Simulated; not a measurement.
# Zr(0001) / 5.0 Å vacuum / Zr(0001): how fine must the k-mesh be?, part 2 of 2

A convergence test of the meshes for Zr(0001) / 5.0 Å vacuum / Zr(0001).

unnamed code; plane-wave DFT, PBE, PAW files; density and current solved under bias between two reservoirs (Landauer), atoms on ideal sites; PAW set soft_1.

So far: Set-up; Transmission mesh of span 12 Å; Transmission mesh of span 25 Å.

## 4. Transmission mesh of span 50 Å

This rung takes 7×7 points for the density and 18×18 for the transmission; the ladder names a rung by the width, 50 Å, that the transmission's count times the spacing of lattice rows has to reach.

Contents of input.yaml:

```yaml
crystal:
  lattice:
    - [3.232, 0.0, 0.0]
    - [-1.616, 2.798994105, 0.0]
    - [0.0, 0.0, 65.323]
  atoms:
    - { symbol: Zr, position: [0.3333333333, 0.6666666667, 0.1071598059] }
    - { symbol: Zr, position: [0.6666666667, 0.3333333333, 0.1465563431] }
    - { symbol: Zr, position: [0.3333333333, 0.6666666667, 0.1859528803] }
    - { symbol: Zr, position: [0.6666666667, 0.3333333333, 0.2253494175] }
    - { symbol: Zr, position: [0.3333333333, 0.6666666667, 0.2647459547] }
    - { symbol: Zr, position: [0.6666666667, 0.3333333333, 0.3041424919] }
    - { symbol: Zr, position: [0.3333333333, 0.6666666667, 0.3435390291] }
    - { symbol: Zr, position: [0.6666666667, 0.3333333333, 0.3829355663] }
    - { symbol: Zr, position: [0.3333333333, 0.6666666667, 0.4223321035] }
    - { symbol: Zr, position: [0.6666666667, 0.3333333333, 0.4617286408] }
    - { symbol: Zr, position: [0.6666666667, 0.3333333333, 0.5382713592] }
    - { symbol: Zr, position: [0.3333333333, 0.6666666667, 0.5776678965] }
    - { symbol: Zr, position: [0.6666666667, 0.3333333333, 0.6170644337] }
    - { symbol: Zr, position: [0.3333333333, 0.6666666667, 0.6564609709] }
    - { symbol: Zr, position: [0.6666666667, 0.3333333333, 0.6958575081] }
    - { symbol: Zr, position: [0.3333333333, 0.6666666667, 0.7352540453] }
    - { symbol: Zr, position: [0.6666666667, 0.3333333333, 0.7746505825] }
    - { symbol: Zr, position: [0.3333333333, 0.6666666667, 0.8140471197] }
    - { symbol: Zr, position: [0.6666666667, 0.3333333333, 0.8534436569] }
    - { symbol: Zr, position: [0.3333333333, 0.6666666667, 0.8928401941] }
kpoints:
  mp_grid: { grid: [7, 7, 1] }
hamiltonian:
  xc: pbe
  pseudopotentials: { kind: paw, paw: { folder: soft_1 } }
scf:
  occupations: { method: fermi_dirac, width: 0.1 }
  max_iter: 80
output:
  current_voltage:
    leads: [[4, 6], [14, 16]]
    bias: [0.5]
    kmesh: [18, 18]
    de: 0.036
    electrode_ends: [9, 10]
  write_potential: true
  write_density: true
  volumetric_format: npy
```

Command:

```console
dft run input.yaml --threads 4 --pin off --max-ram 15360MiB --backend cpu --events-out ev --progress --plain --runs-dir out
```

Numbers of over 12 decimals in the logs are rounded to 6 here.

Log:

```text
[...]
Crystal: 20 atoms, lattice volume = 590.935 Å³
Basis set: ecut = 420 eV, 11763 PW (Γ)
Bands: 144, of which v1, the nominal top of the filled ones, is band 120 counted from 1 (119 counted from 0)
Symmetry: 12 space group operations
[...]
k-points: 8 of 49 (time reversal used)
[...]
SCF iter   1: F=—  HF=-83681.124058 eV  |F-HF|=—  |Δ(HF+E_count)|=         —  Δρ=3.54e-2  dr2=3.17e2  ethr=3.10e-3  ⟨swp⟩=10.6  Hψ=5124  notcnv=0
[...]
SCF iter  14: F=-83673.992800 eV  HF=-83673.992800 eV  |F-HF|=3.00e-9  |Δ(HF+E_count)|=  8.15e-10  Δρ=3.02e-7  dr2=5.19e-9  ethr=4.17e-11  ⟨swp⟩=1.9  Hψ=1268  notcnv=0
SCF 1 converged in 14 iterations: F = -83673.992800 eV  dr2 = 5.19e-9
[...]
bias +0 V, iteration  1: dr2 1.55e-1 eV, mean Fermi level 10.1933 eV
bias +0 V, iteration  2: dr2 1.39e-3 eV, mean Fermi level 10.1932 eV
bias +0 V, iteration  3: dr2 1.20e-4 eV, mean Fermi level 10.1954 eV
bias +0 V, iteration  4: dr2 7.95e-6 eV, mean Fermi level 10.1953 eV
bias +0 V, iteration  5: dr2 1.20e-6 eV, mean Fermi level 10.1953 eV
bias +0 V, iteration  6: dr2 9.07e-8 eV, mean Fermi level 10.1954 eV
bias +0.5 V, iteration  1: dr2 4.82e2 eV, mean Fermi level 10.1492 eV
bias +0.5 V, iteration  2: dr2 3.28e1 eV, mean Fermi level 10.1925 eV
bias +0.5 V, iteration  3: dr2 5.73e0 eV, mean Fermi level 10.1929 eV
bias +0.5 V, iteration  4: dr2 4.61e-2 eV, mean Fermi level 10.1952 eV
bias +0.5 V, iteration  5: dr2 6.13e-3 eV, mean Fermi level 10.1957 eV
bias +0.5 V, iteration  6: dr2 5.95e-4 eV, mean Fermi level 10.1959 eV
bias +0.5 V, iteration  7: dr2 2.05e-4 eV, mean Fermi level 10.1958 eV
bias +0.5 V, iteration  8: dr2 8.75e-6 eV, mean Fermi level 10.1959 eV
bias +0.5 V, iteration  9: dr2 2.54e-6 eV, mean Fermi level 10.1959 eV
bias +0.5 V, iteration 10: dr2 2.76e-7 eV, mean Fermi level 10.1959 eV
bias +0.5 V, iteration 11: dr2 2.11e-8 eV, mean Fermi level 10.1959 eV
transmission: 147 of 1443 steps passed
transmission: 295 of 1443 steps passed
[...]
transmission: 1443 of 1443 steps passed
[...]
SCF converged after 14 iterations
Free energy (F): -83673.992800 eV
[...]
Internal energy: -83673.083496 eV  (E = F + TS)
E sigma→0 (E₀):  -83673.538148 eV
Entropy (-TS):   -0.909304 eV (-45.465 meV/atom)
Fermi energy:    10.198350 eV
[...]
--- Band table (eV; the first three rows and the last of 8) ---
  k-point 0: bands = [... 116 lower, 10.8948, 10.9033, 10.9033, 10.9034, 10.9034, 10.9333, 10.9766, 10.9766, ... 20 higher]
  k-point 1: bands = [... 116 lower, 10.3169, 10.3452, 10.3667, 10.4675, 10.4722, 10.5360, 10.5389, 10.6714, ... 20 higher]
  k-point 2: bands = [... 116 lower, 9.7329, 9.7335, 9.9662, 10.1429, 10.1432, 10.3155, 10.4545, 10.4774, ... 20 higher]
  k-point 7: bands = [... 116 lower, 9.5338, 9.5547, 9.9484, 9.9697, 10.0472, 10.0603, 10.0603, 10.1118, ... 20 higher]
--- Current–voltage curve ---
[...]
electrodes : end at 30.16 and 35.16 Å
  density    : 280 bands, filled at a thermal energy of 1.000e-1 eV; current at 300 K
[...]
At 0 V the conductance is 1.0703e-5 S, 1.1831e14 S/m².
```

It took 7.5 min on 4 threads of Arm Neoverse V1, shared host; peak memory 3.6 GiB; 26 min of CPU time.

Numbers from this step:

| Property | Result |
| --- | --- |
| free energy | -83673.9928 eV |
| energy at zero smearing | -83673.5381 eV |
| Fermi energy | 10.20 eV |
| conductance at 0 V | 1.18e14 S/m² |
| conductance at 0 V per cell | 0.1381 G₀ |
| current at 0.5 V | 2.72e-6 A |
| voltage drop at 0.5 V | 0.3970 V |
| cell area | 9.046 Å² |
| I/V at the lowest positive bias, per cell | 0.07017 G₀ |

Cell area 9.046 Å². The current through one cell, I by bias:

```
bias (V)  current through one cell, I (μA)
   0.000                                 0
   0.500                              2.72
```

Curves for up to five of the biases; the window between the two Fermi levels is ±V/2. Transmission per spin, zone mean against energy, zero at the mean Fermi level; read off at these points:

```
energy (eV)     0 V   0.5 V
     -0.540       -  0.0340
     -0.468       -  0.0388
     -0.360       -  0.0550
     -0.288  0.0724  0.0692
     -0.216  0.0815  0.0462
     -0.108   0.106  0.0227
     -0.036   0.112  0.0263
      0.000   0.128  0.0473
      0.036   0.158  0.0790
      0.108   0.235  0.0922
      0.216   0.265   0.135
      0.288   0.320   0.135
      0.360       -   0.165
      0.468       -   0.207
      0.540       -   0.262
```

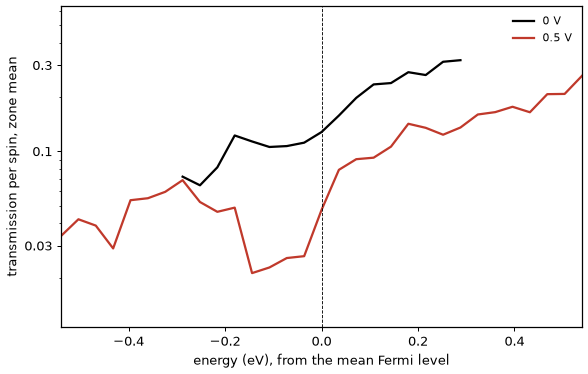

Transmission per spin, zone mean against energy.

Open channels of the leads at 0 V, zone mean against energy, zero at the Fermi level:

| energy (eV) | channels left | channels right |
| --- | --- | --- |
| -0.288 | 0.417 | 0.417 |
| -0.252 | 0.343 | 0.343 |
| -0.216 | 0.491 | 0.491 |
| -0.180 | 0.519 | 0.519 |
| -0.144 | 0.5 | 0.5 |
| -0.108 | 0.5 | 0.5 |
| -0.072 | 0.611 | 0.611 |
| -0.036 | 0.611 | 0.611 |
| 0.000 | 0.753 | 0.753 |
| 0.036 | 0.796 | 0.796 |
| 0.072 | 0.830 | 0.830 |
| 0.108 | 0.981 | 0.981 |
| 0.144 | 1 | 1 |
| 0.180 | 1.11 | 1.11 |
| 0.216 | 1.04 | 1.04 |
| 0.252 | 1.28 | 1.28 |
| 0.288 | 1.31 | 1.31 |

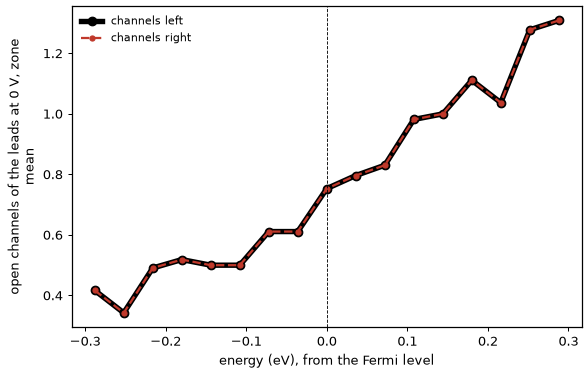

Open channels of the leads at 0 V, zone mean, plotted against energy.

Table of Hartree potential energy less that at 0 V, planar mean, 0.5 V by z:

```
z (Å)  Hartree potential energy less that at 0 V, planar mean, 0.5 V (eV)
    0                                                            -0.00204
    5                                                               0.251
   10                                                               0.250
   15                                                               0.242
   20                                                               0.222
   25                                                               0.183
   30                                                               0.120
   35                                                              -0.112
   40                                                              -0.176
   45                                                              -0.204
   50                                                              -0.239
   55                                                              -0.248
   60                                                              -0.256
   65                                                             -0.0198
```

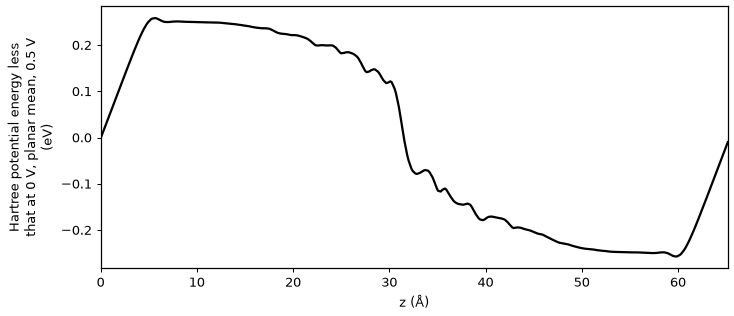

Hartree potential energy less that at 0 V, planar mean, 0.5 V against z.

The biased cycles converged, and the potential of a lead differs from one period to the next by at most 89 meV, more than the few hundredths of an eV wanted.

## 5. Transmission mesh of span 90 Å

This rung takes 11×11 points for the density and 34×34 for the transmission; the ladder names a rung by the width, 90 Å, that the transmission's count times the spacing of lattice rows has to reach.

Edit input.yaml of step 4 so:

```diff
@@ -27,3 +27,3 @@
 kpoints:
-  mp_grid: { grid: [7, 7, 1] }
+  mp_grid: { grid: [11, 11, 1] }
 hamiltonian:
@@ -38,3 +38,3 @@
     bias: [0.5]
-    kmesh: [18, 18]
+    kmesh: [34, 34]
     de: 0.036
```

Log:

```text
[...]
Crystal: 20 atoms, lattice volume = 590.935 Å³
Basis set: ecut = 420 eV, 11763 PW (Γ)
Bands: 144, of which v1, the nominal top of the filled ones, is band 120 counted from 1 (119 counted from 0)
Symmetry: 12 space group operations
[...]
k-points: 16 of 121 (time reversal used)
[...]
SCF iter   1: F=—  HF=-83681.238390 eV  |F-HF|=—  |Δ(HF+E_count)|=         —  Δρ=3.54e-2  dr2=3.03e2  ethr=3.10e-3  ⟨swp⟩=9.5  Hψ=10090  notcnv=0
[...]
SCF iter  12: F=-83674.099397 eV  HF=-83674.099397 eV  |F-HF|=1.93e-8  |Δ(HF+E_count)|=   2.71e-7  Δρ=1.07e-6  dr2=2.95e-8  ethr=4.17e-11  ⟨swp⟩=20.7  Hψ=7591  notcnv=0
SCF 1 converged in 12 iterations: F = -83674.099397 eV  dr2 = 2.95e-8
[...]
bias +0 V, iteration  1: dr2 5.70e-2 eV, mean Fermi level 10.1817 eV
bias +0 V, iteration  2: dr2 1.29e-3 eV, mean Fermi level 10.1816 eV
bias +0 V, iteration  3: dr2 5.58e-5 eV, mean Fermi level 10.1834 eV
bias +0 V, iteration  4: dr2 6.39e-6 eV, mean Fermi level 10.1835 eV
bias +0 V, iteration  5: dr2 6.45e-7 eV, mean Fermi level 10.1836 eV
bias +0 V, iteration  6: dr2 1.20e-7 eV, mean Fermi level 10.1837 eV
bias +0 V, iteration  7: dr2 1.87e-8 eV, mean Fermi level 10.1837 eV
bias +0.5 V, iteration  1: dr2 4.81e2 eV, mean Fermi level 10.1495 eV
bias +0.5 V, iteration  2: dr2 2.57e1 eV, mean Fermi level 10.1832 eV
bias +0.5 V, iteration  3: dr2 2.19e0 eV, mean Fermi level 10.1851 eV
bias +0.5 V, iteration  4: dr2 3.06e-2 eV, mean Fermi level 10.1853 eV
bias +0.5 V, iteration  5: dr2 4.65e-4 eV, mean Fermi level 10.1854 eV
bias +0.5 V, iteration  6: dr2 1.20e-4 eV, mean Fermi level 10.1854 eV
bias +0.5 V, iteration  7: dr2 1.63e-4 eV, mean Fermi level 10.1852 eV
bias +0.5 V, iteration  8: dr2 2.20e-6 eV, mean Fermi level 10.1853 eV
bias +0.5 V, iteration  9: dr2 3.00e-7 eV, mean Fermi level 10.1853 eV
bias +0.5 V, iteration 10: dr2 1.14e-7 eV, mean Fermi level 10.1853 eV
bias +0.5 V, iteration 11: dr2 3.75e-9 eV, mean Fermi level 10.1853 eV
transmission: 451 of 4446 steps passed
transmission: 896 of 4446 steps passed
[...]
transmission: 4446 of 4446 steps passed
[...]
SCF converged after 12 iterations
Free energy (F): -83674.099397 eV
[...]
Internal energy: -83673.248672 eV  (E = F + TS)
E sigma→0 (E₀):  -83673.674035 eV
Entropy (-TS):   -0.850725 eV (-42.536 meV/atom)
Fermi energy:    10.184896 eV
[...]
--- Band table (eV; the first three rows and the last of 16) ---
  k-point 0: bands = [... 116 lower, 10.9043, 10.9154, 10.9154, 10.9154, 10.9154, 10.9356, 10.9815, 10.9815, ... 20 higher]
  k-point 1: bands = [... 116 lower, 10.6221, 10.6614, 10.6617, 10.7156, 10.7437, 10.7673, 10.7673, 10.8504, ... 20 higher]
  k-point 2: bands = [... 116 lower, 10.0506, 10.1098, 10.1803, 10.2857, 10.2920, 10.4077, 10.4478, 10.5548, ... 20 higher]
  k-point 15: bands = [... 116 lower, 9.5113, 9.5205, 9.9805, 10.0202, 10.0233, 10.0437, 10.2046, 10.2055, ... 20 higher]
--- Current–voltage curve ---
[...]
electrodes : end at 30.16 and 35.16 Å
  density    : 280 bands, filled at a thermal energy of 1.000e-1 eV; current at 300 K
[...]
At 0 V the conductance is 1.0425e-5 S, 1.1524e14 S/m².
```

The job ended after 19 min (4 threads; peak memory 4.5 GiB).

Numbers from this step:

```yaml
free_energy: -83674.0994 eV
energy_at_zero_smearing: -83673.6740 eV
fermi_energy: 10.18 eV
conductance_at_0_v: 1.15e14 S/m²
conductance_at_0_v_per_cell: 0.1346 G₀
current_at_0p5_v: 2.81e-6 A
voltage_drop_at_0p5_v: 0.4004 V
i_v_at_the_lowest_positive_bias_per_cell: 0.07265 G₀
```

Cell area 9.046 Å². Current through one cell, I against bias:

```
bias (V)  current through one cell, I (μA)
   0.000                                 0
   0.500                              2.81
```

Curves for up to five of the biases; the window between the two Fermi levels is ±V/2. Table of transmission per spin, zone mean by energy, zero at the mean Fermi level; read off at these points:

| energy (eV) | 0 V | 0.5 V |
| --- | --- | --- |
| -0.540 | - | 0.0552 |
| -0.468 | - | 0.0438 |
| -0.360 | - | 0.0541 |
| -0.288 | 0.0709 | 0.0566 |
| -0.216 | 0.0867 | 0.0617 |
| -0.108 | 0.109 | 0.0284 |
| -0.036 | 0.106 | 0.0366 |
| 0.000 | 0.126 | 0.0518 |
| 0.036 | 0.151 | 0.0675 |
| 0.108 | 0.198 | 0.108 |
| 0.216 | 0.290 | 0.128 |
| 0.288 | 0.336 | 0.139 |
| 0.360 | - | 0.149 |
| 0.468 | - | 0.210 |
| 0.540 | - | 0.246 |

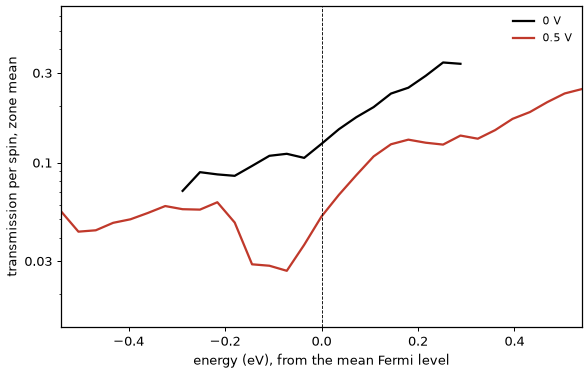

Transmission per spin, zone mean against energy.

Table of open channels of the leads at 0 V, zone mean by energy, zero at the Fermi level:

```
energy (eV)  channels left  channels right
     -0.288          0.371           0.371
     -0.252          0.428           0.428
     -0.216          0.454           0.454
     -0.180          0.439           0.439
     -0.144          0.503           0.503
     -0.108          0.550           0.550
     -0.072          0.561           0.561
     -0.036          0.602           0.602
      0.000          0.628           0.628
      0.036          0.706           0.706
      0.072          0.791           0.791
      0.108          0.843           0.843
      0.144          0.957           0.957
      0.180           1.06            1.06
      0.216           1.21            1.21
      0.252           1.23            1.23
      0.288           1.27            1.27
```

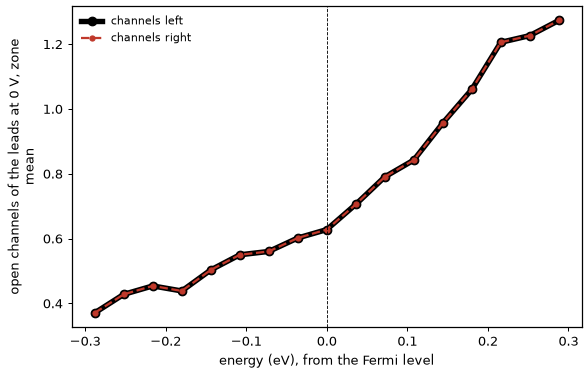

Open channels of the leads at 0 V, zone mean against energy.

Table of Hartree potential energy less that at 0 V, planar mean, 0.5 V by z:

```csv
z (Å),"Hartree potential energy less that at 0 V, planar mean, 0.5 V (eV)"
0,0.00168
5,0.252
10,0.250
15,0.241
20,0.219
25,0.186
30,0.124
35,-0.119
40,-0.187
45,-0.202
50,-0.235
55,-0.247
60,-0.255
65,-0.0160
```

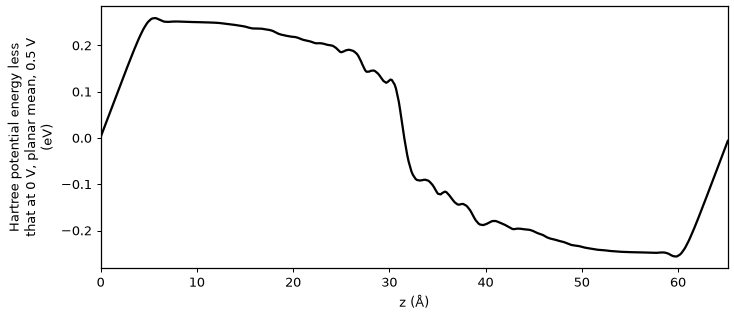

Hartree potential energy less that at 0 V, planar mean, 0.5 V, plotted against z.

The conductance at 0 V is 1.2e14 S/m², 2.6 % under the 1.2e14 S/m² of the last finished run.

## 6. Current against the setting

This step: plane-wave DFT, PBE, PAW files; density and current solved under bias between two reservoirs (Landauer), atoms on ideal sites; current against the mesh across the current; PAW set soft_1.

The current at 0.5 V by span of the transmission's mesh:

```csv
span of the transmission's mesh (Å),current at 0.5 V (μA)
12.0,1.38
25.0,2.88
50.0,2.72
90.0,2.81
```

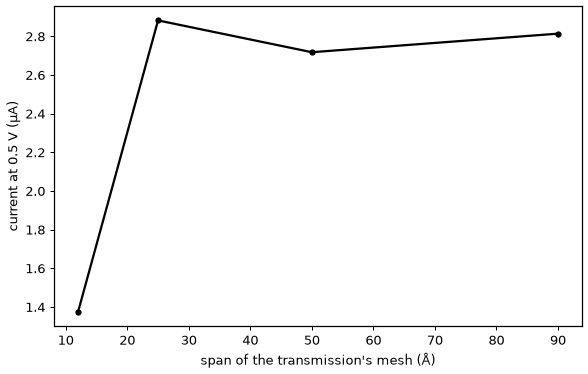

Current at 0.5 V, plotted against span of the transmission's mesh.

Conductance at 0 V against span of the transmission's mesh:

```
span of the transmission's mesh (Å)  conductance at 0 V (S/m²)
                               12.0                     5.8e13
                               25.0                     1.4e14
                               50.0                     1.2e14
                               90.0                     1.2e14
```

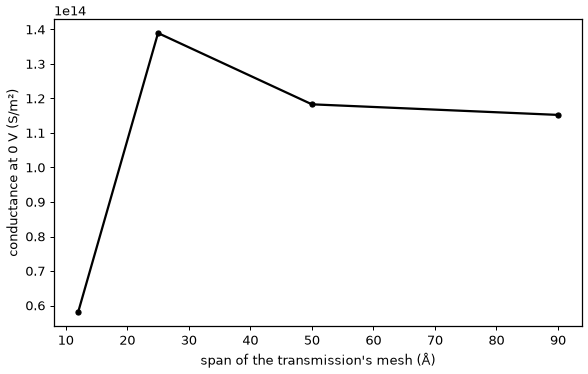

Conductance at 0 V against span of the transmission's mesh.

## 7. Outcome

```yaml
current_at_0p5_v_least_span_asked_of_the_mesh_across_the_current_50_a: 2.718 µA
current_at_0p5_v_least_span_asked_of_the_mesh_across_the_current_90_a: 2.814 µA
```

Over the ladder the current at 0.5 V spans 110 %. Against the dearest finished run (19 min), the cheapest (2.9 min) is 51 % off in the current and the next-dearest (7.5 min) 3.4 %. The dearest run is a reference, not a converged limit. Both meshes change along the ladder, but the two middle rungs share the density's mesh: between them the current moves by 5.7 %, the effect of the transmission's mesh alone. On every other k-point the current of the dearest run differs by up to 2.0 % (at 0.5 V), a sign, though no proof, that the mesh serves. The drop across the junction at 0.5 V runs from 0.362 to 0.400 V, and the leads' misfit from 89 to 142 meV.

[Logs are printed without paths, hosts, clocks, repeated set-up lines and the standing remarks that a program may print on its own settings, such as how far it seeks lower states.]

[Hosts, paths, dates, database ids (printed as entryN), source tags and the programs' standing remarks are cut or masked in the printed files.]
